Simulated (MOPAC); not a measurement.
**Frequency calculation of CH3F3OSi (part 1 of 2)**

- system: CH3F3OSi, SMILES FC(F)(F)O[SiH3]
- method: PM6-D3H4, closed shell, dispersion D3H4 (MOPAC 23.2.5)

The geometry was optimised with PM6-D3H4.

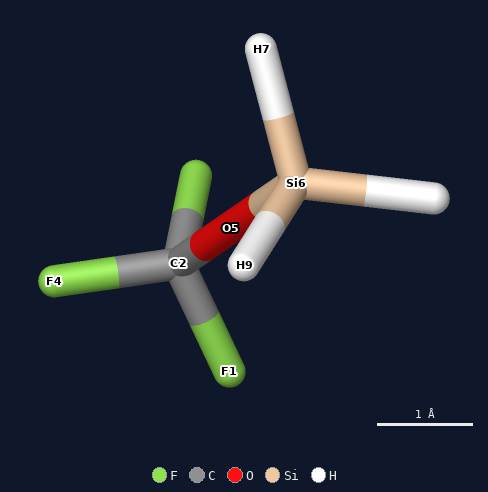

*The structure (stick view, seen at an oblique angle; atoms are numbered from 1 in the order of the input).*

Bond lengths as drawn: C–F 1.33 Å, C–O 1.32 Å, H–Si 1.47 Å and O–Si 1.66 Å.

**The input (mol.mop)**
```
FORCE THERMO PM6-D3H4 AUX(PRECISION=6) T=10M THREADS=1
CH3F3OSi
FC(F)(F)O[SiH3]
F 0.585328 1 -0.110755 1 -2.165036 1
C 0.948604 1 -0.475458 1 -0.941765 1
F 0.967592 1 -1.801581 1 -0.892594 1
F 2.181833 1 -0.034729 1 -0.726583 1
O 0.111985 1 0.014608 1 -0.039190 1
Si -0.935933 1 0.629570 1 1.091505 1
H -0.693548 1 -0.096828 1 2.342489 1
H -2.294351 1 0.404712 1 0.586060 1
H -0.634367 1 2.058779 1 1.224638 1
```

Machine: 1 thread of Arm Neoverse N1, 98 GiB of memory available, shared host.

Launched with:
```bash
mopac mol.mop
```

**Output**
```
MOPAC v23.2.5
PM6-D3H4 CALCULATION RESULTS

 *  PM6-D3H4   - CORRECT DISPERSION AND HYDROGEN BOND TERMS USING THE D3H4 METHOD
 *  FORCE      - FORCE CALCULATION SPECIFIED
 *  THREADS=1  - MULTI-THREADING NOT USED
 *  AUX        - OUTPUT AUXILIARY INFORMATION
 *  THERMO     - THERMODYNAMIC QUANTITIES TO BE CALCULATED
FORCE THERMO PM6-D3H4 AUX(PRECISION=6) T=10M THREADS=1
 CH3F3OSi
 FC(F)(F)O[SiH3]
   ATOM   CHEMICAL          X               Y               Z
  NUMBER   SYMBOL      (ANGSTROMS)     (ANGSTROMS)     (ANGSTROMS)

     1       F          0.58532800  *  -0.11075500  *  -2.16503600  *
     2       C          0.94860400  *  -0.47545800  *  -0.94176500  *
     3       F          0.96759200  *  -1.80158100  *  -0.89259400  *
     4       F          2.18183300  *  -0.03472900  *  -0.72658300  *
     5       O          0.11198500  *   0.01460800  *  -0.03919000  *
     6      Si         -0.93593300  *   0.62957000  *   1.09150500  *
     7       H         -0.69354800  *  -0.09682800  *   2.34248900  *
     8       H         -2.29435100  *   0.40471200  *   0.58606000  *
     9       H         -0.63436700  *   2.05877900  *   1.22463800  *

          CARTESIAN COORDINATES

    NO.       ATOM           X           Y           Z

     1         F          0.5853     -0.1108     -2.1650
     2         C          0.9486     -0.4755     -0.9418
     3         F          0.9676     -1.8016     -0.8926
     4         F          2.1818     -0.0347     -0.7266
     5         O          0.1120      0.0146     -0.0392
     6        Si         -0.9359      0.6296      1.0915
     7         H         -0.6935     -0.0968      2.3425
     8         H         -2.2944      0.4047      0.5861
     9         H         -0.6344      2.0588      1.2246

           Empirical Formula: C H3 O F3 Si  =     9 atoms

      MOLECULAR POINT GROUP   :   C3

      RHF CALCULATION, NO. OF DOUBLY OCCUPIED LEVELS = 19

          HEAT OF FORMATION =    -239.608402 KCALS/MOLE

          CARTESIAN COORDINATE DERIVATIVES

   NUMBER  ATOM         X            Y            Z

     1       F      0.010442    -0.004845     0.006574
     2       C     -0.003682    -0.014033    -0.021667
     3       F      0.006671    -0.009503     0.008720
     4       F     -0.009475     0.012970     0.001745
     5       O     -0.004766     0.015124     0.004791
     6      Si     -0.001366    -0.003865     0.009077
     7       H     -0.001244     0.001336    -0.008058
     8       H      0.005115    -0.005822     0.000366
     9       H     -0.001695     0.008638    -0.001547

 DIPOLE           X         Y         Z       TOTAL
 POINT-CHG.     0.821    -1.137    -1.854     2.324
 HYBRID        -0.323     0.448     0.730     0.915
 SUM            0.498    -0.689    -1.124     1.409

          GRADIENT NORM =   0.04370

          MOLECULAR WEIGHT =  116.11

          ROTATIONAL CONSTANTS IN CM(-1)

          A =    0.17973421   B =    0.05521451   C =    0.05521355

           PRINCIPAL MOMENTS OF INERTIA IN UNITS OF 10**(-40)*GRAM-CM**2

          A =      155.7453   B =      506.9818   C =      506.9906

          ORIENTATION OF MOLECULE IN FORCE CALCULATION

    NO.       ATOM         X         Y         Z

     1          F      -1.5968    0.3729    0.6086
     2          C      -0.2696    0.3729    0.6086
     3          F       0.1453    1.6336    0.6086
     4          F       0.1452   -0.2002    1.7315
     5          O       0.1986   -0.2741   -0.4482
     6         Si       0.7850   -1.0857   -1.7719
     7          H       2.2040   -0.7362   -1.8969
     8          H       0.0091   -0.6339   -2.9318
     9          H       0.5975   -2.5177   -1.5160

    FIRST DERIVATIVES WILL BE USED IN THE CALCULATION OF SECOND DERIVATIVES

          ESTIMATED TIME TO COMPLETE CALCULATION =        0.42 SECONDS

    FOR POINT-GROUP C3   THERE ARE   3 UNIQUE SYMMETRY FUNCTIONS.

 STEP:   1 TIME =     0.01 SECS, INTEGRAL =      0.01 TIME LEFT:    599.98
 STEP:   2 TIME =     0.01 SECS, INTEGRAL =      0.02 TIME LEFT:    599.98
 STEP:   3 TIME =     0.02 SECS, INTEGRAL =      0.03 TIME LEFT:    599.96
 STEP:   4 TIME =     0.01 SECS, INTEGRAL =      0.04 TIME LEFT:    599.95
 STEP:   5 TIME =     0.01 SECS, INTEGRAL =      0.05 TIME LEFT:    599.95
 STEP:   6 TIME =     0.01 SECS, INTEGRAL =      0.05 TIME LEFT:    599.94
 STEP:   7                       INTEGRAL =      0.05 TIME LEFT:    599.94
 STEP:   8                       INTEGRAL =      0.05 TIME LEFT:    599.94
 STEP:   9                       INTEGRAL =      0.05 TIME LEFT:    599.94
 STEP:  10                       INTEGRAL =      0.05 TIME LEFT:    599.94
 STEP:  11                       INTEGRAL =      0.05 TIME LEFT:    599.94
 STEP:  12                       INTEGRAL =      0.05 TIME LEFT:    599.94
 STEP:  13 TIME =     0.02 SECS, INTEGRAL =      0.07 TIME LEFT:    599.92
 STEP:  14 TIME =     0.01 SECS, INTEGRAL =      0.08 TIME LEFT:    599.91
 STEP:  15 TIME =     0.01 SECS, INTEGRAL =      0.09 TIME LEFT:    599.91
 STEP:  16 TIME =     0.01 SECS, INTEGRAL =      0.09 TIME LEFT:    599.90
 STEP:  17 TIME =     0.01 SECS, INTEGRAL =      0.10 TIME LEFT:    599.89
 STEP:  18 TIME =     0.01 SECS, INTEGRAL =      0.11 TIME LEFT:    599.88
 STEP:  19 TIME =     0.01 SECS, INTEGRAL =      0.12 TIME LEFT:    599.88
 STEP:  20 TIME =     0.01 SECS, INTEGRAL =      0.12 TIME LEFT:    599.87
 STEP:  21 TIME =     0.02 SECS, INTEGRAL =      0.14 TIME LEFT:    599.85
 STEP:  22                       INTEGRAL =      0.14 TIME LEFT:    599.85
 STEP:  23                       INTEGRAL =      0.14 TIME LEFT:    599.85
 STEP:  24                       INTEGRAL =      0.14 TIME LEFT:    599.85
 STEP:  25                       INTEGRAL =      0.14 TIME LEFT:    599.85
 STEP:  26                       INTEGRAL =      0.14 TIME LEFT:    599.85
 STEP:  27                       INTEGRAL =      0.14 TIME LEFT:    599.85

(To convert to Hartree/Bohr^2, multiply by (10^(-21) x N x a0^2)/(4.184 x 627.51) =  0.0642)

           FORCE MATRIX IN MILLIDYNES/ANGSTROM

                  F  1       C  2       F  3       F  4       O  5      Si  6
 ------------------------------------------------------------------------------
     F    1   8.349988
     C    2   6.001847  16.231820
     F    3   1.188104   6.002850   8.349988
     F    4   1.189085   6.002329   1.188104   8.349988
     O    5   1.404472   4.949253   1.405339   1.404666  10.437259
    Si    6   0.072630   1.420816   0.072604   0.072758   2.532128   8.535074
     H    7   0.021969   0.061428   0.008275   0.009911   0.164019   2.620925
     H    8   0.008144   0.061143   0.009694   0.021685   0.164095   2.621068
     H    9   0.009694   0.061173   0.021685   0.008144   0.164188   2.620957

                  H  7       H  8       H  9
 ------------------------------------------
     H    7   2.643718
     H    8   0.194211   2.643718
     H    9   0.193993   0.194211   2.643718

          HEAT OF FORMATION =    -239.608402 KCALS/MOLE

          ZERO POINT ENERGY      26.452 KCAL/MOL

           NORMAL COORDINATE ANALYSIS (Total motion = 1 Angstrom)

   Root No.       1         2         3         4         5         6         7         8

                 1 A       1 E       1 E       2 E       2 E       2 A       3 E       3 E

                  38.9      85.2      85.2     366.3     366.3     385.6     510.9     510.9

           1    0.0000    0.0311   -0.0072   -0.0086    0.0129   -0.0069    0.0701    0.0395
           2    0.0160   -0.0578    0.0062    0.0725    0.1357   -0.0552   -0.0340    0.0366
           3   -0.0100   -0.0910    0.0255   -0.1362    0.0532   -0.0897   -0.0020   -0.0351
           4    0.0000    0.0327   -0.0075   -0.0094    0.0141   -0.0121    0.0648    0.0365
           5   -0.0000    0.0133    0.0285   -0.0148   -0.0057    0.0168    0.0459   -0.0521
           6   -0.0000    0.0063   -0.0208    0.0049    0.0097    0.0274    0.0006    0.0481
           7    0.0153   -0.0355   -0.0285   -0.0663   -0.1328    0.0543   -0.0112   -0.0469
           8   -0.0051    0.0346    0.0342    0.0055    0.0427   -0.0106    0.0765   -0.0279
           9    0.0097    0.0612    0.0723    0.1254   -0.0749   -0.0899    0.0012   -0.0354
          10   -0.0152   -0.0194    0.0411    0.1493    0.0096    0.0545   -0.0459    0.0145
          11   -0.0112    0.0136   -0.0612    0.0382   -0.1329   -0.0751   -0.0334   -0.0192
          12   -0.0001    0.0252   -0.0827   -0.0275   -0.0551   -0.0503    0.0010    0.0801
          13    0.0000    0.1355   -0.0313   -0.0750    0.1112   -0.0143   -0.0432   -0.0241
          14   -0.0000    0.0551    0.1181   -0.1170   -0.0458    0.0198   -0.0305    0.0348
          15   -0.0000    0.0263   -0.0863    0.0385    0.0773    0.0323   -0.0005   -0.0320
          16   -0.0001   -0.0629    0.0146   -0.0061    0.0089   -0.0496   -0.0175   -0.0099
          17    0.0001   -0.0256   -0.0548   -0.0093   -0.0037    0.0686   -0.0125    0.0141
          18    0.0002   -0.0122    0.0401    0.0030    0.0062    0.1120   -0.0001   -0.0130
          19   -0.0766   -0.0500    0.0288   -0.0248    0.0079   -0.0529   -0.0435    0.0027
          20    0.2443   -0.1322   -0.1027    0.1027   -0.0440    0.0748    0.1864    0.0033
          21   -0.1825   -0.1628    0.0666    0.0993   -0.1145    0.1263    0.2415    0.0941
          22   -0.2081   -0.1468    0.0787    0.0105   -0.0967   -0.0545    0.0783    0.1439
          23   -0.2303   -0.0004   -0.1720    0.0491    0.1004    0.0790   -0.0120   -0.1899
          24    0.0500    0.0538   -0.0483    0.0146    0.1168    0.1230   -0.0635   -0.1932
          25    0.2838   -0.1425   -0.0290    0.0819   -0.0103   -0.0580    0.1233   -0.0563
          26   -0.0127   -0.0055   -0.0211   -0.0473   -0.0149    0.0749   -0.0612    0.0598
          27    0.1346    0.0432    0.1977   -0.1480   -0.0716    0.1240   -0.1773    0.2168

   Root No.       9        10        11        12        13        14        15        16

                 4 E       4 E       3 A       5 E       5 E       4 A       5 A       6 E

                 580.9     580.9     682.9     918.7     918.7     926.3    1069.6    1356.5

           1   -0.0187   -0.0298   -0.0693    0.0002   -0.0017   -0.0161    0.1371   -0.1254
           2   -0.0090    0.0152   -0.0186    0.0003    0.0003   -0.0010   -0.0047   -0.0040
           3    0.0152    0.0058   -0.0305   -0.0002    0.0004   -0.0016   -0.0077    0.0007
           4   -0.0154   -0.0244   -0.0437   -0.0001    0.0008    0.0007   -0.0329    0.2748
           5    0.0189   -0.0191    0.0604    0.0007    0.0003   -0.0010    0.0455    0.4061
           6   -0.0184    0.0009    0.0986   -0.0005    0.0002   -0.0016    0.0743   -0.1271
           7    0.0148    0.0041    0.0394   -0.0004    0.0000    0.0060   -0.0384   -0.0690
           8    0.0121   -0.0344    0.0600   -0.0013   -0.0011    0.0150   -0.1317   -0.2039
           9    0.0143   -0.0071   -0.0305   -0.0005   -0.0001   -0.0016   -0.0076    0.0021
          10   -0.0029    0.0152    0.0393    0.0004    0.0002    0.0060   -0.0384    0.0252
          11    0.0051    0.0108   -0.0545   -0.0003    0.0004   -0.0082    0.0530   -0.0420
          12   -0.0375    0.0017    0.0396    0.0015   -0.0007    0.0127   -0.1208    0.0754
          13    0.0369    0.0582   -0.0327   -0.0004    0.0045   -0.0005   -0.0750   -0.0072
          14   -0.0450    0.0457    0.0452    0.0040    0.0013    0.0007    0.1038   -0.0107
          15    0.0439   -0.0022    0.0737   -0.0026    0.0012    0.0011    0.1694    0.0034
          16   -0.0136   -0.0215    0.0249    0.0021   -0.0238    0.0136    0.0183    0.0015
          17    0.0166   -0.0169   -0.0344   -0.0207   -0.0067   -0.0188   -0.0253    0.0023
          18   -0.0162    0.0008   -0.0562    0.0137   -0.0064   -0.0308   -0.0413   -0.0007
          19   -0.0053   -0.0531    0.0362   -0.1150    0.0085   -0.0043    0.0235    0.0065
          20    0.0353    0.2300   -0.0854    0.3493   -0.1274    0.1808    0.0486   -0.0130
          21    0.1206    0.3028   -0.1301   -0.2861   -0.0287    0.2432    0.0547    0.0006
          22    0.1879    0.0729    0.0698    0.2479    0.2037   -0.1703   -0.0535   -0.0115
          23   -0.2327   -0.0190   -0.0882    0.1738    0.3163    0.1892    0.0520   -0.0153
          24   -0.2449   -0.0625   -0.1136   -0.0794   -0.0296    0.1646    0.0186    0.0007
          25   -0.0770    0.1450    0.0619   -0.1862    0.3976   -0.1263   -0.0327   -0.0099
          26    0.0704   -0.0808   -0.0585    0.0083   -0.0187    0.0463   -0.0140    0.0063
          27    0.2489   -0.2471   -0.1352    0.0163    0.2241    0.2716    0.0682    0.0055

   Root No.      17        18        19        20        21

                 6 E       6 A       7 A       7 E       7 E

                1356.5    1362.0    2130.6    2135.5    2135.5

           1   -0.1829    0.0497    0.0001    0.0000    0.0001
           2    0.0012    0.0005   -0.0001   -0.0000   -0.0000
           3   -0.0034    0.0008   -0.0001    0.0000   -0.0000
           4    0.4008   -0.1420   -0.0000   -0.0001   -0.0001
           5   -0.1810    0.1964    0.0000    0.0001   -0.0001
           6    0.2885    0.3206    0.0000   -0.0001   -0.0000
           7    0.0029   -0.0160   -0.0000    0.0000    0.0000
           8    0.0215   -0.0470   -0.0001   -0.0000    0.0000
           9   -0.0027    0.0008   -0.0001   -0.0000    0.0000
          10   -0.0667   -0.0160    0.0000    0.0000    0.0000
          11    0.0887    0.0221    0.0000   -0.0000    0.0000
          12   -0.1714   -0.0415   -0.0001    0.0001    0.0000
          13   -0.0106    0.0887   -0.0010   -0.0001   -0.0002
          14    0.0047   -0.1227    0.0014    0.0002   -0.0001
          15   -0.0076   -0.2002    0.0022   -0.0001   -0.0000
          16    0.0023    0.0007    0.0043   -0.0109   -0.0210
          17   -0.0010   -0.0010   -0.0060    0.0176   -0.0138
          18    0.0016   -0.0016   -0.0098   -0.0156   -0.0009
          19   -0.0004   -0.0134   -0.3178    0.0994    0.4715
          20    0.0081    0.0355   -0.0753    0.0281    0.1146
          21   -0.0155    0.0531    0.0324   -0.0118   -0.0426
          22   -0.0055   -0.0295    0.1709    0.2577    0.0797
          23    0.0029    0.0365   -0.0977   -0.1475   -0.0508
          24    0.0102    0.0454    0.2625    0.3857    0.1246
          25   -0.0157   -0.0254    0.0395   -0.0508    0.0385
          26   -0.0012    0.0226    0.3215   -0.3740    0.3234
          27   -0.0102    0.0558   -0.0526    0.0642   -0.0580

           MASS-WEIGHTED COORDINATE ANALYSIS (NORMAL COORDINATES)

   Root No.       1         2         3         4         5         6         7         8

                 1 A       1 E       1 E       2 E       2 E       2 A       3 E       3 E

                  38.9      85.2      85.2     366.3     366.3     385.6     510.9     510.9

           1    0.0002    0.1374   -0.0316   -0.0286    0.0434   -0.0264    0.4008    0.2253
           2    0.1232   -0.2549    0.0274    0.2426    0.4581   -0.2106   -0.1947    0.2087
           3   -0.0772   -0.4013    0.1121   -0.4556    0.1797   -0.3426   -0.0117   -0.2003
           4    0.0001    0.1146   -0.0263   -0.0250    0.0379   -0.0368    0.2948    0.1654
           5   -0.0001    0.0466    0.0993   -0.0394   -0.0153    0.0509    0.2089   -0.2360
           6   -0.0002    0.0222   -0.0725    0.0131    0.0262    0.0831    0.0026    0.2179
           7    0.1184   -0.1567   -0.1249   -0.2217   -0.4484    0.2072   -0.0640   -0.2673
           8   -0.0391    0.1528    0.1499    0.0185    0.1442   -0.0406    0.4375   -0.1589
           9    0.0747    0.2699    0.3168    0.4196   -0.2528   -0.3433    0.0071   -0.2021
          10   -0.1171   -0.0855    0.1803    0.4994    0.0324    0.2081   -0.2625    0.0828
          11   -0.0861    0.0597   -0.2682    0.1277   -0.4489   -0.2867   -0.1910   -0.1094
          12   -0.0009    0.1109   -0.3628   -0.0919   -0.1860   -0.1921    0.0058    0.4570
          13    0.0000    0.5486   -0.1262   -0.2302    0.3444   -0.0501   -0.2271   -0.1263
          14   -0.0001    0.2233    0.4752   -0.3594   -0.1419    0.0694   -0.1599    0.1820
          15   -0.0001    0.1062   -0.3471    0.1182    0.2395    0.1132   -0.0026   -0.1675
          16   -0.0010   -0.3375    0.0779   -0.0246    0.0363   -0.2304   -0.1220   -0.0689
          17    0.0014   -0.1376   -0.2923   -0.0380   -0.0152    0.3187   -0.0868    0.0976
          18    0.0023   -0.0652    0.2136    0.0124    0.0254    0.5202   -0.0009   -0.0903
          19   -0.1362   -0.0508    0.0291   -0.0191    0.0061   -0.0466   -0.0573    0.0035
          20    0.4341   -0.1343   -0.1036    0.0791   -0.0342    0.0658    0.2457    0.0043
          21   -0.3243   -0.1653    0.0673    0.0765   -0.0891    0.1110    0.3182    0.1236
          22   -0.3699   -0.1491    0.0795    0.0081   -0.0752   -0.0479    0.1032    0.1890
          23   -0.4092   -0.0005   -0.1737    0.0379    0.0781    0.0695   -0.0158   -0.2494
          24    0.0889    0.0546   -0.0488    0.0113    0.0908    0.1082   -0.0837   -0.2537
          25    0.5044   -0.1448   -0.0293    0.0631   -0.0080   -0.0510    0.1625   -0.0739
          26   -0.0226   -0.0056   -0.0213   -0.0365   -0.0116    0.0658   -0.0806    0.0786
          27    0.2393    0.0440    0.1996   -0.1141   -0.0557    0.1091   -0.2337    0.2847

   Root No.       9        10        11        12        13        14        15        16

                 4 E       4 E       3 A       5 E       5 E       4 A       5 A       6 E

                 580.9     580.9     682.9     918.7     918.7     926.3    1069.6    1356.5

           1   -0.1279   -0.2007   -0.3215    0.0011   -0.0119   -0.1216    0.4230   -0.2600
           2   -0.0615    0.1021   -0.0863    0.0022    0.0023   -0.0075   -0.0145   -0.0083
           3    0.1036    0.0390   -0.1414   -0.0013    0.0026   -0.0119   -0.0237    0.0014
           4   -0.0837   -0.1305   -0.1611   -0.0006    0.0044    0.0042   -0.0807    0.4532
           5    0.1025   -0.1021    0.2228    0.0039    0.0014   -0.0058    0.1117    0.6695
           6   -0.0999    0.0047    0.3637   -0.0026    0.0011   -0.0095    0.1823   -0.2095
           7    0.1010    0.0273    0.1829   -0.0030    0.0002    0.0448   -0.1185   -0.1431
           8    0.0825   -0.2313    0.2782   -0.0093   -0.0073    0.1132   -0.4063   -0.4228
           9    0.0979   -0.0476   -0.1413   -0.0034   -0.0005   -0.0121   -0.0236    0.0044
          10   -0.0196    0.1024    0.1824    0.0025    0.0013    0.0451   -0.1185    0.0523
          11    0.0347    0.0729   -0.2525   -0.0022    0.0025   -0.0620    0.1636   -0.0871
          12   -0.2561    0.0116    0.1837    0.0107   -0.0051    0.0954   -0.3727    0.1564
          13    0.2313    0.3593   -0.1390   -0.0028    0.0291   -0.0034   -0.2126   -0.0136
          14   -0.2819    0.2817    0.1923    0.0260    0.0083    0.0047    0.2940   -0.0204
          15    0.2752   -0.0134    0.3138   -0.0172    0.0078    0.0076    0.4799    0.0064
          16   -0.1131   -0.1757    0.1403    0.0186   -0.2020    0.1248    0.0686    0.0038
          17    0.1379   -0.1378   -0.1940   -0.1805   -0.0568   -0.1726   -0.0950    0.0057
          18   -0.1346    0.0066   -0.3166    0.1188   -0.0547   -0.2817   -0.1550   -0.0018
          19   -0.0084   -0.0823    0.0386   -0.1897    0.0137   -0.0075    0.0167    0.0031
          20    0.0555    0.3563   -0.0913    0.5759   -0.2050    0.3138    0.0346   -0.0062
          21    0.1897    0.4690   -0.1390   -0.4717   -0.0460    0.4221    0.0389    0.0003
          22    0.2956    0.1130    0.0745    0.4088    0.3274   -0.2955   -0.0381   -0.0055
          23   -0.3661   -0.0295   -0.0942    0.2866    0.5085    0.3283    0.0370   -0.0073
          24   -0.3852   -0.0969   -0.1213   -0.1310   -0.0475    0.2856    0.0132    0.0004
          25   -0.1212    0.2247    0.0661   -0.3069    0.6393   -0.2193   -0.0232   -0.0047
          26    0.1107   -0.1251   -0.0625    0.0137   -0.0301    0.0803   -0.0099    0.0030
          27    0.3916   -0.3827   -0.1444    0.0269    0.3603    0.4714    0.0485    0.0026
```

The MOPAC run behind this (9 atoms in its input) took 0.18 s on one thread of Arm Neoverse N1. The machine was shared with other jobs.
